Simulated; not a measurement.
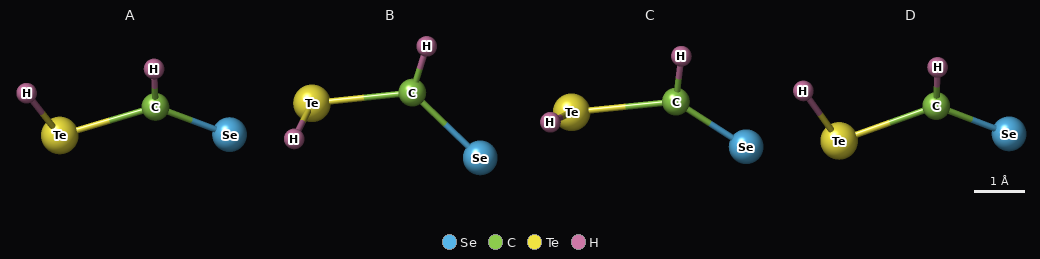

4 geometries from one relaxation of CH2SeTe, in shuffled order. A ball-and-stick model, seen from a free direction.

The run was meant to prepare an end point of a later path (torsion) calculation, from a guessed geometry; whether the relaxed structure still is that end point isn't judged here.

Method: RKS revPBE/def2-SVP. Set-up: no spin polarisation; force threshold 0.015 eV/Å; at most 40 steps.

**Order the frames from highest to lowest energy.**

B, C, A, D. They are steps 0, 5, 8, 13, at +20.1 kcal/mol, +7.45 kcal/mol, +0.97 kcal/mol relative to the last. After 12 accepted moves (13 points after the start) the energy has fallen by 20.1 kcal/mol. Largest force component: 2.9 eV/Å at the start, 0.0071 eV/Å at the end. The line search rejected the trial step at point 2 of the run, counted from 0. The largest move after the best rigid fit is that of an H atom, 1.01 Å. Largest moves by element: H 1.01 Å, Te 0.80 Å, Se 0.65 Å, C 0.28 Å. Some distances before and after: C–Se 1.944 → 1.777 Å, C–H 1.087 → 1.108 Å, H–Te 1.706 → 1.690 Å, C–Te 2.107 → 2.117 Å. Among the angles between lasting bonds that change: Te–C–H 117.2° → 112.4°, C–Te–H 91.2° → 94.5°, Se–C–H 118.9° → 122.1°. Among other motions, groups turn about C–Te by about 90°.

Timing: the revPBE/def2-SVP relaxation behind this (5 atoms in its input) took 65 s of wall time on one thread of Intel Xeon at 2.5 GHz (Skylake/Cascade Lake), with a peak memory of 0.13 GiB. The command was `dft run input.yaml --threads 1 --pin off --max-ram 2048MiB --backend cpu --events-out ev --progress --plain --runs-dir out`. The host was shared, and the program was a development build.
